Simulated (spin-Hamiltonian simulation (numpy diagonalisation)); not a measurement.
# Magnetometry of isolated spins: a spin-3/2 vacancy

Computed from a spin Hamiltonian for a spin-3/2 vacancy in a powder, as isolated centres without exchange between them. Spin S = 3/2; g = 2.0023; D = 16.6 MHz; E = 5.19 MHz. χ is taken as moment over field at 1 T.

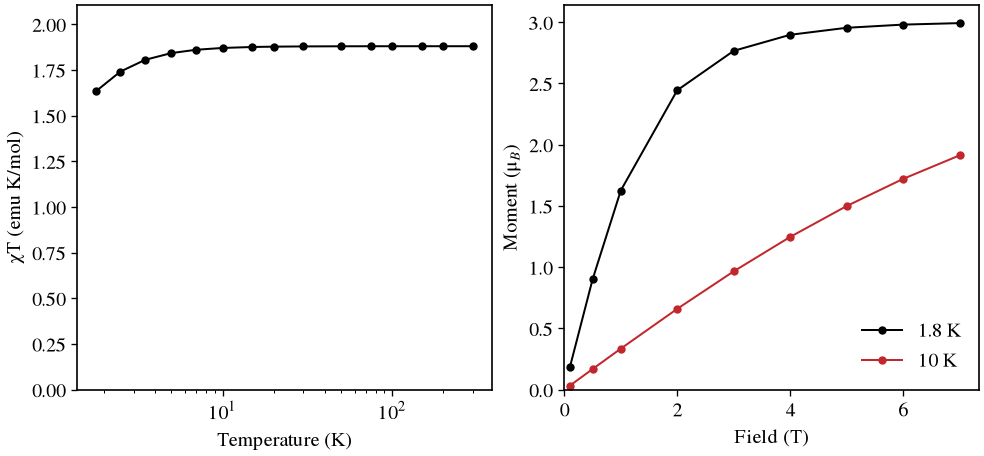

At 300 K χT is 1.880 emu K/mol, an effective moment of 3.88 μ_B. Free spins with S = 3/2 and these g values give the same: N_A μ_B² g² S(S + 1)/3k_B = 1.880. On cooling to 1.8 K it falls by 13 %. The field of 1 T used here begins to saturate the spins at such temperatures, which accounts for it. At 1.8 K and 7 T the moment is 2.99 μ_B, close to the saturation value g S = 3.00 μ_B.
